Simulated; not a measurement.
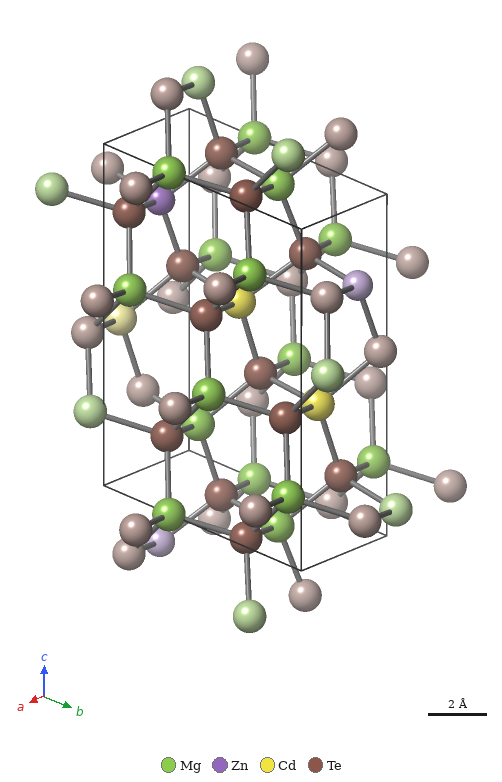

**Figure 1.** The input geometry (ball-and-stick view of the cell of the calculation, seen slightly off an axis; neighbours outside the cell are drawn fainter). An atom can appear more than once, as a periodic image.

Geometry relaxation of Mg₇ZnCd₂Te₁₀ (part 1 of 2)

- system: Mg₇ZnCd₂Te₁₀ (P1, 20 atoms in the cell)
- method: DFT PBE, scalar-relativistic, plane waves, PAW, no spin polarisation

The structure was built on a prototype by a generator; it need not be a known phase. It belongs to a series of runs on one base structure; here: elements placed on the wurtzite lattice at random, relaxed further on a centred mesh.

Input file
```yaml
crystal:
  lattice:
    - [0.003533869, 0.0006245697, 7.5057350296]
    - [-0.0540253701, 7.9323630516, 0.0006677694]
    - [-11.4886442357, -3.8882026205, -0.0057873863]
  atoms:
    - { symbol: Mg, position: [0.9995751862, 0.7382061238, 0.8016012439] }
    - { symbol: Mg, position: [0.0010353279, 0.5318873056, 0.3998930236] }
    - { symbol: Mg, position: [0.9996169455, 0.1327144545, 0.6050341647] }
    - { symbol: Mg, position: [0.0009276111, 0.330859818, 0.9978690881] }
    - { symbol: Mg, position: [0.0015237216, 0.9336687312, 0.2000765791] }
    - { symbol: Mg, position: [0.5024614264, 0.263123547, 0.1935628536] }
    - { symbol: Mg, position: [0.5022903365, 0.6660175179, 0.9972664613] }
    - { symbol: Zn, position: [0.5012340358, 0.0687913288, 0.8014138691] }
    - { symbol: Cd, position: [0.5022989784, 0.4692762463, 0.6038137594] }
    - { symbol: Cd, position: [0.5026758238, 0.8677712395, 0.4041376626] }
    - { symbol: Te, position: [0.3768147336, 0.7503977288, 0.8020525109] }
    - { symbol: Te, position: [0.3760062956, 0.5235406164, 0.3952967644] }
    - { symbol: Te, position: [0.3767650931, 0.1305361329, 0.6111099141] }
    - { symbol: Te, position: [0.3782718354, 0.3263128558, 0.9902664804] }
    - { symbol: Te, position: [0.377041924, 0.9306515452, 0.1971148744] }
    - { symbol: Te, position: [0.8841946345, 0.4681262655, 0.6027285786] }
    - { symbol: Te, position: [0.8778051809, 0.2679644453, 0.1998048878] }
    - { symbol: Te, position: [0.8843316835, 0.8694258752, 0.4028089433] }
    - { symbol: Te, position: [0.8603708008, 0.0681358514, 0.8026431698] }
    - { symbol: Te, position: [0.877954985, 0.6672560359, 0.0011998064] }
  symmetry: { detect: false }
basis:
  ecutwfc: 420
kpoints:
  mp_grid: { grid: [3, 3, 2] }
hamiltonian:
  xc: pbe
scf:
  occupations: { method: gaussian, width: 0.1 }
  lower_state_search: "off"
output:
  forces: true
  stress: true
  eigenvalues: true
relax:
  adjacent_minimum: "off"
  f_tol: 0.04
  max_steps: 25
  cell: { stress_tol: 0.3 }
```

Run on 4 threads of Arm Neoverse V1, 24 GiB of memory available, shared host.

Launched with:
```bash
dft run input.yaml --threads 4 --pin off --max-ram 9216MiB --backend cpu --events-out ev --progress --plain --runs-dir out
```

Output
```
Engine: dft, aarch64-unknown-linux-gnu
Pseudopotentials: kind: paw
Pseudopotential: Mg, paw, valence charge 10, recommended cutoff 420 eV (normal), Mg.paw
Pseudopotential: Zn, paw, valence charge 12, recommended cutoff 420 eV (normal), Zn.paw
Pseudopotential: Cd, paw, valence charge 20, recommended cutoff 420 eV (normal), Cd.paw
Pseudopotential: Te, paw, valence charge 16, recommended cutoff 420 eV (normal), Te.paw
Functional definition: PBE
  parameter kappa = 0.804
  parameter beta = 0.06672455060314922
  exchange = pbe_x(kappa = kappa, mu = beta*pi^2/3)
  correlation = pbe_c(beta = beta)
Crystal: 20 atoms, lattice volume = 685.590 Å³
Basis set: ecut = 420 eV, 13413 PW (Γ), exchange–correlation on 108×108×180 points (8 copies of the dense FFT grid, shifted against one another)
Bands: 170, of which v1, the nominal top of the filled ones, is band 141 counted from 1 (140 counted from 0)
Symmetry: 1 space group operations
k-points: 10 of 18 (time reversal used)
Non-local potential: Mg, projectors of the file, l = 0: 3, l = 1: 2, l = 2: 1
Non-local potential: Zn, projectors of the file, l = 0: 2, l = 1: 2, l = 2: 3, l = 3: 1
Non-local potential: Cd, projectors of the file, l = 0: 3, l = 1: 2, l = 2: 2, l = 3: 1
Non-local potential: Te, projectors of the file, l = 0: 2, l = 1: 2, l = 2: 2, l = 3: 2
PAW form: soft (Blöchl's): semilocal exchange-correlation on the pseudo side does not see the compensation charge
PAW one-centre angular grid: Mg, 110 points (default); XC on 64 Gauss nodes
PAW one-centre angular grid: Zn, 590 points (default); XC on 64 Gauss nodes
PAW one-centre angular grid: Cd, 590 points (default); XC on 64 Gauss nodes
PAW one-centre angular grid: Te, 590 points (default); XC on 64 Gauss nodes
Initial density: superposition of atomic densities (neutral atoms: chi_scale 0, normalization atom), corrected by the library's trained network
Initial wavefunctions: pseudopotential atomic-orbital guess
Functional: x = pbe(κ = 0.804, μ = 0.2195149727645171), c = pbe(β = 0.06672455060314922)
SCF iter   1: F=—  HF=-103109.149954 eV  |F-HF|=—  |Δ(HF+E_count)|=         —  Δρ=1.00e-3  dr2=2.25e-2  ethr=1.77e-3  ⟨swp⟩=8.2  Hψ=6989  notcnv=0  defer=14
preconditioner: auto → Resta (q_TF=auto, 2.353 Å⁻¹)  ε∞=3.5  [insulator: Δε(μ)=1.668 eV  Ē_g=9.333 eV  σ=0.100 eV  W_gap=1.00  n_scr=150 (ndim 8)  ℏωp=14.9 eV  f_vac=0.138  D(μ)=0.00/eV (n_scr^D=0)  ε∞_Penn≈3.5]
SCF iter   2: F=—  HF=-103109.147366 eV  |F-HF|=—  |Δ(HF+E_count)|=   2.59e-3  Δρ=5.85e-4  dr2=6.57e-3  ethr=8.00e-6  ⟨swp⟩=2.0  Hψ=3010  notcnv=0  defer=16
SCF iter   3: F=—  HF=-103109.146569 eV  |F-HF|=—  |Δ(HF+E_count)|=   7.97e-4  Δρ=2.23e-4  dr2=5.42e-4  ethr=2.33e-6  ⟨swp⟩=2.0  Hψ=2022  notcnv=0  defer=16
SCF iter   4: F=—  HF=-103109.146596 eV  |F-HF|=—  |Δ(HF+E_count)|=   2.68e-5  Δρ=1.11e-4  dr2=1.49e-4  ethr=1.92e-7  ⟨swp⟩=2.0  Hψ=1822  notcnv=0  defer=16
SCF iter   5: F=—  HF=-103109.146685 eV  |F-HF|=—  |Δ(HF+E_count)|=   8.84e-5  Δρ=1.40e-4  dr2=9.16e-5  ethr=5.29e-8  ⟨swp⟩=3.0  Hψ=3114  notcnv=0  defer=16
SCF iter   6: F=—  HF=-103109.146718 eV  |F-HF|=—  |Δ(HF+E_count)|=   3.36e-5  Δρ=2.10e-5  dr2=5.06e-6  ethr=3.25e-8  ⟨swp⟩=2.0  Hψ=1822  notcnv=0  defer=16
SCF iter   7: F=—  HF=-103109.146724 eV  |F-HF|=—  |Δ(HF+E_count)|=   5.60e-6  Δρ=1.12e-5  dr2=1.16e-6  ethr=1.80e-9  ⟨swp⟩=2.0  Hψ=2862  notcnv=0  defer=16
SCF iter   8: F=-103109.146724 eV  HF=-103109.146724 eV  |F-HF|=1.73e-7  |Δ(HF+E_count)|=   2.67e-7  Δρ=3.08e-6  dr2=9.52e-8  ethr=3.55e-11  ⟨swp⟩=10.5  Hψ=10401  notcnv=0
SCF 1 converged in 8 iterations: F = -103109.146724 eV  dr2 = 9.52e-8
  greatest PAW one-centre occupation: 1.000 electrons in one spin orbital (limit 2), on the Cd atom at site 8 (counted from 0), in its partial waves of l = 0
relax step   1: F+E_penalty+E_count = -103109.14672425 eV  Δ(F+E_penalty+E_count) = +0.000e0 eV  max|allowed force component| = 3.947e-2 eV/Å  Δτ_max = 0.0000 Å  P = +0.024 GPa  Ω = 685.590 Å³  (8 SCF iters, dr2 threshold 1.00e-7 eV, accepted)
Initial density: handed on by an earlier stage of this run
Initial wavefunctions: pseudopotential atomic-orbital guess (no wavefunctions were taken with the density)
iter 1 solved again at ethr=4.75e-7 eV; its pass at ethr=3.10e-3 eV (dr2=1.34e-3 eV) is discarded
SCF iter   1: F=—  HF=-103109.146651 eV  |F-HF|=—  |Δ(HF+E_count)|=         —  Δρ=4.37e-6  dr2=1.47e-7  ethr=4.75e-7  ⟨swp⟩=4.1  Hψ=11500  notcnv=0
eigensolver tolerance schedule: the retry pair's looser diagonalisation over-reported the residual by 9113.37 of it (diagonalisation noise at an unbounded share of the residual, at the tolerance the schedule requests for it); recorded, not acted on — ethr = c·dr2/N_el stays at c = 1.0e-1
preconditioner: auto → Resta (q_TF=auto, 2.353 Å⁻¹)  ε∞=3.5  [insulator: Δε(μ)=1.684 eV  Ē_g=9.347 eV  σ=0.100 eV  W_gap=1.00  n_scr=150 (ndim 8)  ℏωp=14.9 eV  f_vac=0.134  D(μ)=0.00/eV (n_scr^D=0)  ε∞_Penn≈3.5]
SCF iter   2: F=—  HF=-103109.146724 eV  |F-HF|=—  |Δ(HF+E_count)|=   7.31e-5  Δρ=2.44e-6  dr2=6.61e-8  ethr=5.21e-11  ⟨swp⟩=4.2  Hψ=4923  notcnv=0
SCF iter   3: F=—  HF=-103109.146724 eV  |F-HF|=—  |Δ(HF+E_count)|=   3.87e-8  Δρ=1.45e-6  dr2=2.76e-8  ethr=2.34e-11  ⟨swp⟩=2.4  Hψ=2595  notcnv=0
SCF iter   4: F=-103109.146724 eV  HF=-103109.146724 eV  |F-HF|=5.47e-9  |Δ(HF+E_count)|=   7.00e-8  Δρ=9.97e-7  dr2=6.94e-9  ethr=2.55e-12  ⟨swp⟩=6.9  Hψ=8659  notcnv=0
SCF 2 converged in 4 iterations: F = -103109.146724 eV  dr2 = 6.94e-9
relax step   2: F+E_penalty+E_count = -103109.14672429 eV  Δ(F+E_penalty+E_count) = -3.821e-8 eV  max|allowed force component| = 3.947e-2 eV/Å  Δτ_max = 0.0000 Å  P = +0.024 GPa  Ω = 685.590 Å³  stress off target by 2.62e-1 GPa  SCF on the basis re-selected at this cell (its energy is not comparable with the rows above)  (4 SCF iters)
```

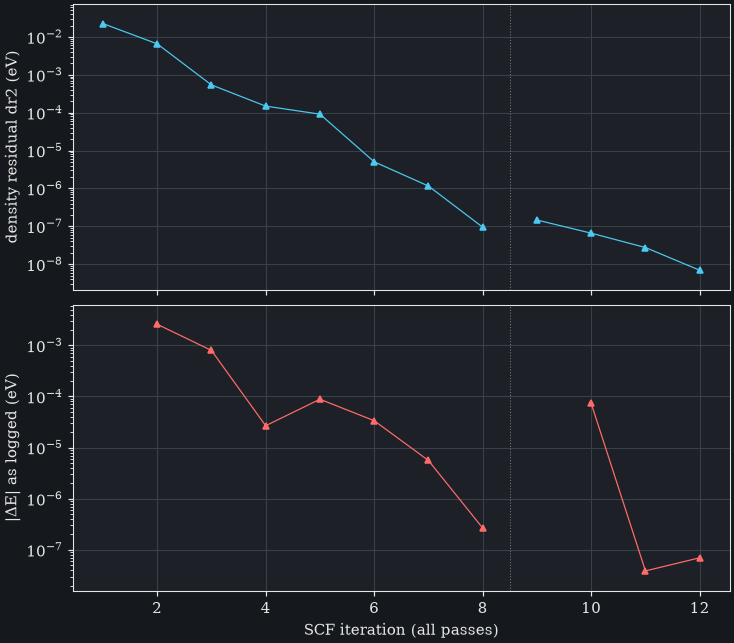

**Figure 2.** Convergence of the self-consistent field: density residual dr2 and size of the energy change against the SCF iteration. The dotted lines part the SCF passes of the relaxation: geometry steps, rejected trials and re-solves on a re-selected basis. The passes take 8 and 4 iterations.

```
basis re-selected at this cell: Δ(F+E_penalty+E_count) = -3.821e-8 eV, ΔP = +0.000 GPa vs the last step (what re-selecting the basis moved, of the pressure what is left beyond the Pulay correction that the steps carried, after the strain that the cell walked since its last selection, with what the two solves' SCF thresholds leave and, on support functions, any second-order correction that the steps lacked; it is no measure of the basis error at this ecutwfc). This SCF's stress stands 2.62e-1 GPa from its target on what of the cell is left free (relax.cell.stress_tol is 3.00e-1 GPa) and its largest allowed force component is 3.95e-2 eV/Å (relax.f_tol is 4.00e-2 eV/Å): within both
SCF converged after 4 iterations
Free energy (F): -103109.146724 eV
Harris-Foulkes:  -103109.146724 eV  (|F-HF|=5.47e-9)
Internal energy: -103109.146724 eV  (E = F + TS)
E sigma→0 (E₀):  -103109.146724 eV
Fermi energy:    5.768368 eV
--- Per-component energies (eV) ---
  E_band       = -6650.487886
  E_kinetic    = 3472.075650
  E_local      = -38705.848814  (includes V_loc(G=0)·N_el)
  E_nonlocal   = -1748.002403
  E_hartree    = 18807.878180
  E_xc         = -1932.866546
  E_vxc        = -1793.696308  (∫ρ·V_xc dr)
  E_paw        = -58674.465436  (= ΣΔE_a)
  E_vpaw       = -5490.765379  (= ΣTr[D̂ρ^β])
  E_aug_tail   = -0.002139  (compensation charges beyond the density's cutoff)
  E_ewald      = -24327.915217
  E_smearing   = -0.000000  (= −TS)
  E_closure    = -0.000000  (closes the sum)
  Σ components = -103109.146724   (vs F -103109.146724, Δ=0.00e0)
--- Forces (eV/Å), atoms counted from 1 ---
  atom   1  Mg     0.00704368     0.01001640     0.00171207
  atom   2  Mg     0.00936922     0.00233560    -0.00432414
  atom   3  Mg     0.00824922     0.00336323    -0.00401799
  atom   4  Mg     0.01549827     0.00521500    -0.00190906
  atom   5  Mg     0.01403693     0.00476907     0.00197072
  atom   6  Mg    -0.01873041    -0.01094467    -0.00021256
  atom   7  Mg    -0.01556768     0.00008854     0.00234810
  atom   8  Zn    -0.03946685    -0.01830556     0.00419593
  atom   9  Cd    -0.02195751    -0.01355347     0.00256935
  atom  10  Cd    -0.00279382    -0.00163852     0.00241685
  atom  11  Te     0.01155072     0.00702955     0.00659288
  atom  12  Te     0.02103033     0.01408879     0.00343986
  atom  13  Te     0.03787493     0.03801338    -0.00142605
  atom  14  Te     0.02971828    -0.03202601     0.00414230
  atom  15  Te     0.00167763     0.00317862     0.00092047
  atom  16  Te    -0.00818197     0.00256666    -0.00359072
  atom  17  Te    -0.01452840    -0.00600624    -0.00577301
  atom  18  Te    -0.00675380    -0.00291455    -0.00389351
  atom  19  Te    -0.01399426    -0.00094841    -0.00219359
  atom  20  Te    -0.01407525    -0.00432992    -0.00296819
  max |Σ_I F_I| component: 2.51e-6 eV/Å
--- Stress (GPa, compression-positive) ---
       -0.025983       0.213392      -0.016279
        0.213392       0.103232      -0.005795
       -0.016279      -0.005795      -0.005388
  P = ⅓ Tr σ = 0.0240 GPa (0.240 kbar)
--- Band table (eV; the first three rows and the last of 10) ---
  k-point 0: bands = ["-96.7958", "-96.7951", "-70.4432", "-70.4422", "-70.4360", "-70.4249", "-70.4197", "-70.4143", "-70.4025", "-57.8606", "-57.8601", "-57.8578", "-57.8575", "-57.8574", "-57.8556", "-37.1987", "-37.1987", "-37.1973", "-37.1967", "-37.1962", "-37.1946", "-37.1931", "-37.1898", "-37.1880", "-37.1804", "-37.1801", "-37.1773", "-37.1753", "-37.1741", "-37.1726", "-37.1707", "-37.1685", "-37.1668", "-37.1588", "-37.1570", "-37.1550", "-30.6518", "-30.6511", "-30.6247", "-30.6216",
      "-30.6192", "-30.5631", "-30.5621", "-30.5389", "-30.5332", "-30.5300", "-30.5258", "-30.5194", "-30.5044", "-30.5002", "-30.5000", "-30.4927", "-30.4890", "-30.4868", "-30.4846", "-30.4722", "-30.4702", "-30.4635", "-30.4626", "-30.4607", "-30.4596", "-30.4551", "-30.4490", "-30.4474", "-30.4463", "-30.4457", "-30.4434", "-30.4418", "-30.4417", "-30.4416", "-30.4233", "-30.4229", "-30.4220", "-30.4219", "-30.4177", "-30.4165", "-30.3764", "-30.3750", "-30.3748", "-30.3742",
      "-30.3732", "-30.3728", "-30.3678", "-30.3668", "-30.3663", "-30.3654", "-5.5728", "-5.2141", "-5.1659", "-5.0388", "-5.0149", "-4.9435", "-4.8610", "-4.8208", "-4.7972", "-4.7492", "-2.8219", "-2.7551", "-2.7104", "-2.7015", "-2.6939", "-2.6879", "-2.6609", "-2.6353", "-2.5887", "-2.5208", "-1.2290", "-1.2174", "-1.2162", "-1.2073", "-1.2066", "1.0326", "1.3777", "1.5208", "1.9060", "1.9526", "2.1229", "2.2058", "2.4706", "2.5168",
      "2.6946", "2.7116", "2.7250", "2.7727", "3.0855", "3.1295", "3.3290", "3.3626", "3.6040", "3.6793", "3.6934", "3.7550", "4.0476", "4.1281", "4.1785", "4.2077", "4.2827", "4.3527", "4.8488", "4.8721", "4.9264", "6.6103", "7.5217", "8.4339", "8.5570", "8.5876", "8.7048", "9.1034", "9.1229", "9.1652", "9.2527", "9.4506", "9.4836", "9.5355", "9.6232", "9.6750", "9.7922", "9.8907", "10.0123", "10.2210",
      "10.4016", "10.4694", "10.5479", "10.6515", "10.8826", "10.9230", "10.9468", "11.0181", "11.0764", "11.1340"]
```

Time and hardware: the PBE cell relaxation behind this (20 atoms in its input) took 1.9 min on 4 threads of Arm Neoverse V1. The machine was shared, and the program was a development build.
